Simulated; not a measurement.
# BH5OSi: the cost of one run

The runs use an electronic-structure code, Gaussian basis; PBE0-D4/def2-TZVP structures, single points in def2-TZVPP, no counterpoise correction.

Levels: SPW92, PBE-D4, BLYP-D4, r2SCAN-D4, B97M-V, PBE0-D4, B3LYP-D4, r2SCAN0-D4, BHLYP-D4, CAM-B3LYP-D4, wB97X-V, wB97M-V, B2PLYP, PBE-QIDH, RPA on PBE, Hartree-Fock, MP2, CCSD, CCSD(T).

Correlated methods freeze the cores. B3LYP uses VWN-RPA correlation. B2PLYP carries no dispersion term here.

94 further runs of the same task are left out: 94 set aside as unsound or not needed. Runs told in other sessions of the task aren't counted.

**1. Where the work starts**

The complex: 13 atoms, charge 0, spin multiplicity 1.

Atoms are counted from 1 here; the program's logs count them from 0.

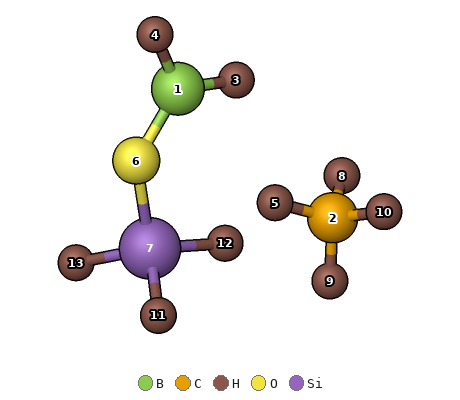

The starting geometry (boron green, carbon amber, hydrogen brown, oxygen yellow, silicon purple); atoms are numbered from 1 in the order of the file.

As a file:

| atom | x (Å) | y (Å) | z (Å) |
| --- | --- | --- | --- |
| B1 | 0.1859 | -1.8433 | 0.5283 |
| C2 | -0.8700 | 1.5989 | 1.1769 |
| H3 | -0.9752 | -1.8885 | 0.2124 |
| H4 | 0.5893 | -2.3631 | 1.5302 |
| H5 | 0.0980 | 1.2482 | 1.5347 |
| O6 | 1.0736 | -1.2014 | -0.2545 |
| Si7 | 0.8973 | -0.3581 | -1.6708 |
| H8 | -1.5002 | 0.7465 | 0.9231 |
| H9 | -0.7270 | 2.2218 | 0.2943 |
| H10 | -1.3531 | 2.1840 | 1.9585 |
| H11 | 1.4358 | 1.0057 | -1.4596 |
| H12 | -0.5358 | -0.2961 | -2.0554 |
| H13 | 1.6816 | -1.0546 | -2.7180 |

Its parts: BH5OSi holds atoms 1, 3, 4, 6, 7, 11, 12, 13; CH4 holds atoms 2, 5, 8, 9, 10. Each part counts its atoms afresh in its own runs.

**2. Relaxing BH5OSi alone**

relax-a/in.yaml reads:

```yaml
crystal:
  periodic: [false, false, false]
  atoms:
    - {symbol: B, position_ang: [0.185922, -1.843261, 0.528282]}
    - {symbol: H, position_ang: [-0.975180, -1.888486, 0.212373]}
    - {symbol: H, position_ang: [0.589257, -2.363131, 1.530209]}
    - {symbol: O, position_ang: [1.073622, -1.201415, -0.254500]}
    - {symbol: Si, position_ang: [0.897281, -0.358066, -1.670833]}
    - {symbol: H, position_ang: [1.435788, 1.005659, -1.459607]}
    - {symbol: H, position_ang: [-0.535830, -0.296058, -2.055421]}
    - {symbol: H, position_ang: [1.681577, -1.054614, -2.718047]}
basis:
  gaussian: {orbitals: def2-TZVP}
hamiltonian: {xc: pbe0, dispersion: d4}
relax: {f_tol: 0.005, max_steps: 200}
```

Launch:

```sh
$ dft run in.yaml --threads 4 --pin off --events-out ev --progress --plain --max-ram 9574MiB
```

**Question.** How long does this run take on 4 threads of Arm Neoverse V1, shared host?

About 9.5 s.
